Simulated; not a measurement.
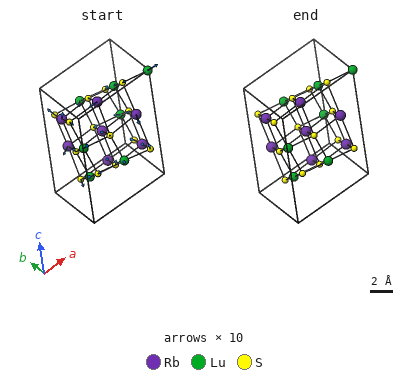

The structure of a crystal of RbLuS2 (a generated structure, set up in P1) before (left) and after (right) a relaxation, at one scale. The blue arrows give the displacements, magnified 10 times.

A ball-and-stick model of the cell of the calculation, seen slightly off an axis.

Theory: DFT PBE+U, scalar-relativistic, plane waves, PAW.

Input file:
```yaml
crystal:
  lattice:
    - [2.0280555504, -5.8544920881, 7.6276332918]
    - [4.0561111009, 4.6835936736, 7.6276332894]
    - [-6.0841666513, 1.1708984197, 7.6276332902]
  atoms:
    - { symbol: Rb, position: [0.5028856625, 0.5009668267, 0.5008053487] }
    - { symbol: Rb, position: [0.0712582111, 0.6479392017, 0.7761788306] }
    - { symbol: Rb, position: [0.6460477324, 0.7895353873, 0.0650021321] }
    - { symbol: Rb, position: [0.2206108438, 0.9224346889, 0.3645730365] }
    - { symbol: Rb, position: [0.7805015986, 0.0641275949, 0.656904464] }
    - { symbol: Rb, position: [0.3681398895, 0.2105686885, 0.9296895411] }
    - { symbol: Rb, position: [0.926992654, 0.353036733, 0.215660591] }
    - { symbol: Lu, position: [-0.0094672122, 0.012537888, 0.9934628322] }
    - { symbol: Lu, position: [0.573486448, 0.1443722231, 0.2871474876] }
    - { symbol: Lu, position: [0.1414110927, 0.2980517773, 0.5637327793] }
    - { symbol: Lu, position: [0.7117302575, 0.4313532149, 0.8540184423] }
    - { symbol: Lu, position: [0.2846464725, 0.5662469009, 0.144357982] }
    - { symbol: Lu, position: [0.8644429278, 0.7088410798, 0.4258382354] }
    - { symbol: Lu, position: [0.4273580304, 0.8493819989, 0.7223642152] }
    - { symbol: S, position: [0.2643704306, 0.2708012424, 0.2695064473] }
    - { symbol: S, position: [0.8448307706, 0.4139112178, 0.5564838211] }
    - { symbol: S, position: [0.4107951315, 0.5556449964, 0.8414827521] }
    - { symbol: S, position: [0.9863638375, 0.6890525907, 0.1268907064] }
    - { symbol: S, position: [0.5520139628, 0.84753911, 0.409900933] }
    - { symbol: S, position: [0.1335164983, 0.9785122391, 0.6906788905] }
    - { symbol: S, position: [0.6939002415, 0.128407099, 0.9830385995] }
    - { symbol: S, position: [0.7235486494, 0.7262208428, 0.7287368987] }
    - { symbol: S, position: [0.298171908, 0.8709840388, 0.0242377679] }
    - { symbol: S, position: [0.8741917754, 0.0162200222, 0.2932765897] }
    - { symbol: S, position: [0.4444607613, 0.1559031861, 0.5867522003] }
    - { symbol: S, position: [0.0108347589, 0.3033282704, 0.8762863727] }
    - { symbol: S, position: [0.5845943899, 0.4432951471, 0.1530337761] }
    - { symbol: S, position: [0.1628260012, 0.5877959693, 0.4367249714] }
basis:
  ecutwfc: 420
  xc_grid: 2
kpoints:
  mp_grid: { grid: [2, 2, 2], shift: [0.5, 0.5, 0.5] }
hamiltonian:
  xc: pbe
  hubbard: { sites: [{ species: S, l: p, u_eff: 5.0 }] }
scf:
  occupations: { method: gaussian, width: 0.02 }
output:
  forces: true
  stress: false
  eigenvalues: true
relax:
  adjacent_minimum: "off"
  f_tol: 0.03
  max_steps: 25
```

Command:
```bash
dft run input.yaml --threads 8 --pin off --max-ram 14336MiB --backend cpu --events-out ev --progress --plain --runs-dir out
```

What changed between the two?

The atom that moves furthest is Lu8 (0.13 Å roughly along [2 −3 1]). By element the largest moves are Lu 0.13 Å, Rb 0.13 Å, S 0.10 Å. The cell stays as it was. Among the contacts that change: Lu8–S18 2.919 → 2.753 Å, Rb5–S24 3.491 → 3.338 Å, Rb4–S20 3.184 → 3.331 Å, Lu10–S20 2.894 → 2.750 Å. Bond angles that change, for instance: S20–Lu8–S24 174.1° → 179.8°, Rb5–S20–Lu8 88.7° → 94.2°, S20–Rb5–S25 174.5° → 179.8°. The space group (tolerance 0.01 Å) goes from P1 (No. 1) to R-3m (No. 166). Over 2 accepted moves (3 points after the start) the energy falls by 0.407 eV per cell of the calculation. Largest force component: 0.91 eV/Å at the start, 0.019 eV/Å at the end. 1 step only repeated the SCF at the same geometry. Cost: 50 s on 8 threads of Intel(R) Xeon(R) Platinum 8488C (Sapphire Rapids), on a shared host, peak memory 3.2 GiB.
